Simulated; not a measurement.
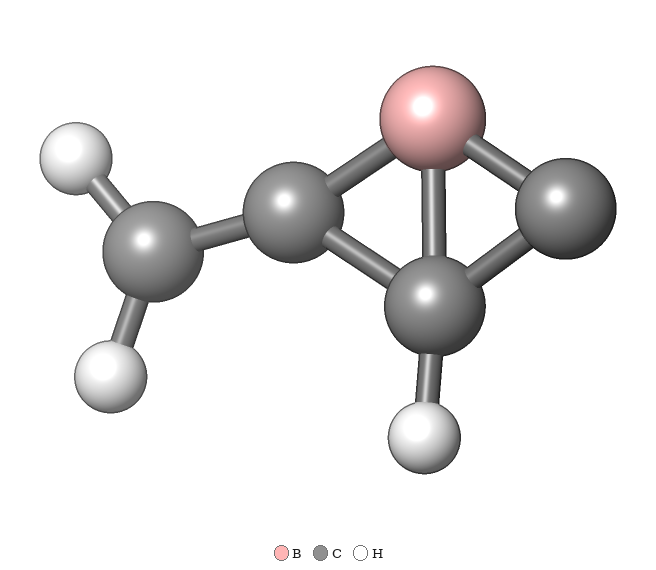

Rendered structure (ball-and-stick style). Every bond is drawn as one stick, whatever its order.

The geometry was computed by an optimisation with PBE0-D4/def2-TZVP. No frequency run is at hand to confirm it as a minimum.

Q: Count the atoms of each element.

A: C4H3B, 8 atoms: 4 carbon, 3 hydrogen and 1 boron.

Q: How many bonds of each kind are drawn?

A: 3 C–B, 3 C–C, 3 C–H. Sticks follow a distance rule.

Q: Give the symmetry (Schoenflies symbol).

A: Cs.

Time and hardware: the PBE0-D4/def2-TZVP run behind this (8 atoms in its input) took 30 s of wall time on 2 threads of Arm Neoverse V1. The host was shared with other jobs. The program was a development build.
